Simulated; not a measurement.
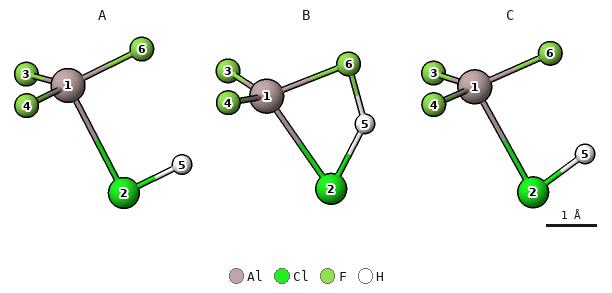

3 geometries from a converged minimum-energy path of AlHClF$_{3}$, shuffled. A ball-and-stick model, seen at a tilt.

The calculation used RKS PBE0-D4/def2-mTZVP. Set-up: 7 movable images; climbing image; force threshold 0.03 eV/Å; iteration limit 60; starting path through a guess of the saddle point.

Which frame is the transition state?

B. In order along the path, whose images run from 0 to 8: B (image 4, +7.1 kcal/mol), C (image 7, +1.0 kcal/mol), A (image 8, +0.6 kcal/mol). A hydrogen atom shifts from one atom to another. Breaking: H5–F6 (0.94 → 1.27 at the top → 2.51 Å). Forming: Cl2–H5 (2.58 → 1.50 at the top → 1.30 Å).

Time and hardware: of two timed runs behind this, the shorter took 41 s of wall time and the longer 1.7 min, on 2 threads of Intel Xeon Platinum 8488C (Sapphire Rapids). The hosts were shared with other jobs. The program was a development build.
